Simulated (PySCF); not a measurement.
# C$_{4}$H$_{13}$PSi: what the fields show

| atom | x (Å) | y (Å) | z (Å) |
| --- | --- | --- | --- |
| C | -0.5930 | -1.3841 | -0.5134 |
| C | -0.5206 | 0.0560 | -0.0061 |
| C | -0.7625 | 0.0607 | 1.5030 |
| C | -1.5980 | 0.8907 | -0.6936 |
| Si | 1.2162 | 0.7871 | -0.3739 |
| P | 2.7095 | -0.5205 | 0.6688 |
| H | 0.1719 | -1.9954 | -0.0340 |
| H | -0.4432 | -1.4272 | -1.5909 |
| H | -1.5653 | -1.8222 | -0.2885 |
| H | -0.7673 | 1.0771 | 1.8919 |
| H | -1.7230 | -0.3976 | 1.7382 |
| H | 0.0172 | -0.5004 | 2.0179 |
| H | -2.5879 | 0.4889 | -0.4788 |
| H | -1.5665 | 1.9212 | -0.3475 |
| H | -1.4587 | 0.8922 | -1.7723 |
| H | 1.4284 | 0.8718 | -1.8276 |
| H | 1.3335 | 2.1402 | 0.1856 |
| H | 3.7989 | 0.2508 | 0.3118 |
| H | 2.9006 | -1.3801 | -0.3981 |

Geometry: GFN2-xTB.

Computed with CAM-B3LYP/def2-SVPD, SCF density, gas phase (PySCF 2.14.0).

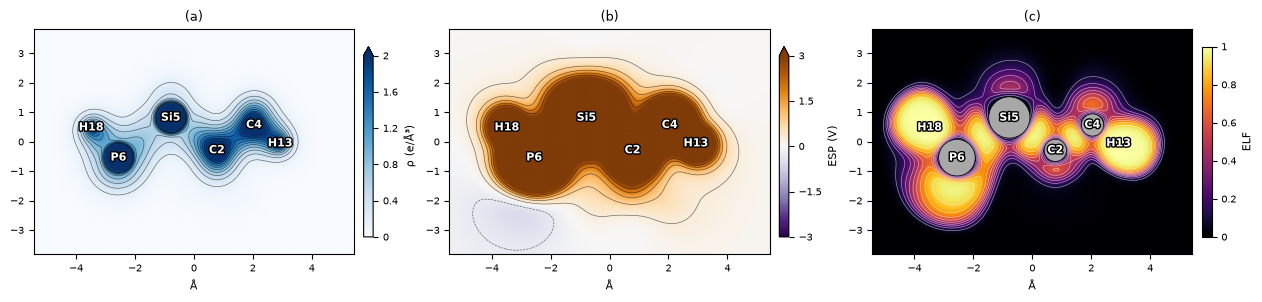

Figure 1. (a) total electron density; (b) molecular electrostatic potential; (c) electron localisation function on the plane of atoms C2, C4 and H13. Grey discs cover the atomic cores in the ELF map.

### What does the map show?

- The plane passes through C, Si, P and H nuclei.
- C–C (1.53 Å): ρ is about 1.6 e/Å³ halfway; the ELF peaks at about 0.95 between the atoms (a shared electron pair).
- C–Si (1.92 Å): ρ is about 0.94 e/Å³ halfway; the ELF peaks at about 0.95 between the atoms: localised, covalent bonding.
- Si–P (2.24 Å): ρ is about 0.75 e/Å³ halfway; the ELF peaks at about 0.95 between the atoms; a covalent bond.
- C–H (1.09 Å): ρ at the midpoint is about 1.9 e/Å³; the ELF climbs to about 1 towards the hydrogen, as it does in any bond to H: an ordinary covalent bond to hydrogen.
- P–H (1.38 Å): ρ is about 1.1 e/Å³ halfway; the ELF climbs to about 1 towards the hydrogen.
- The ELF also peaks beside P6, away from the bonds: lone-pair regions.
- In this plane, outside the dense part of the molecule, the potential is most negative (−0.6 V) near P6.

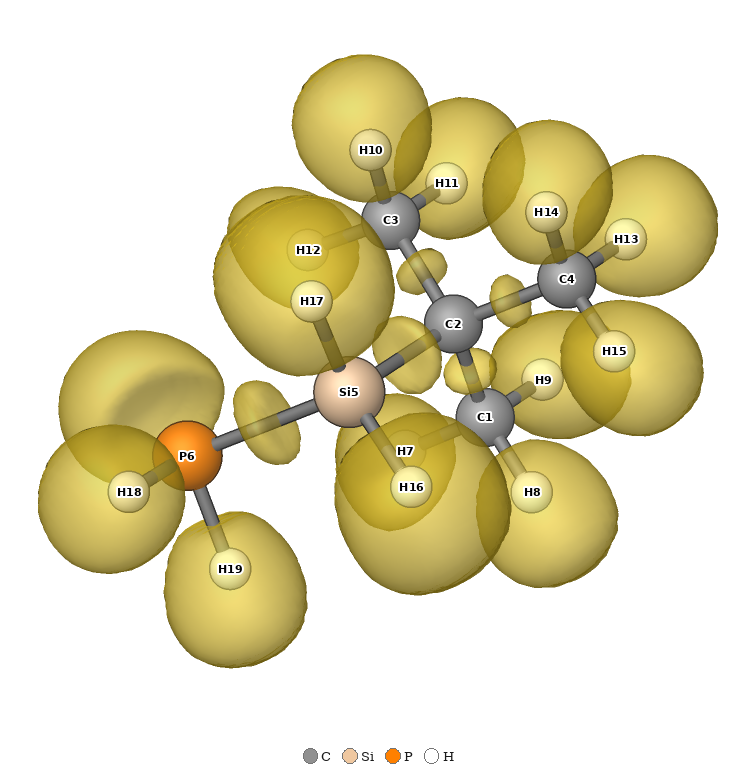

Figure 2. Isosurface of the electron localisation function at 0.9 (yellow), seen at an oblique angle. Core shells and regions of very low density are left out.

### Describe the localisation domains.

The ELF exceeds this value in three regions between bonded C–C atoms (shared pairs), one region between bonded C–Si atoms (shared pairs), one region between bonded P–Si atoms (shared pairs), 13 regions around hydrogen nuclei and one lobe on P, pointing away from the bonds (lone pairs).

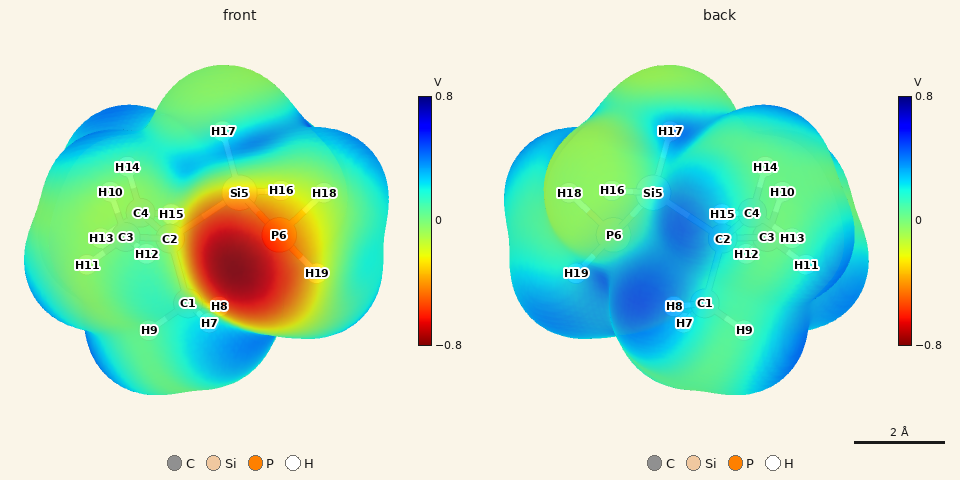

Figure 3. The electrostatic potential painted on the density surface at 0.001 e/bohr³, seen from the front and from behind; red is negative and blue positive.

### Which sites attract a positive test charge, and which a negative one?

A positive charge is drawn to the negative regions and a negative charge to the positive ones. The most negative region (about −0.7 V, or −16 kcal/mol for a unit charge) lies over P6, the most positive (about +0.4 V, or +9 kcal/mol for a unit charge) over the H and Si atoms.

The TDDFT CAM-B3LYP/def2-SVPD run behind this (19 atoms in its input) needed 65 s on one thread (processor not recorded).
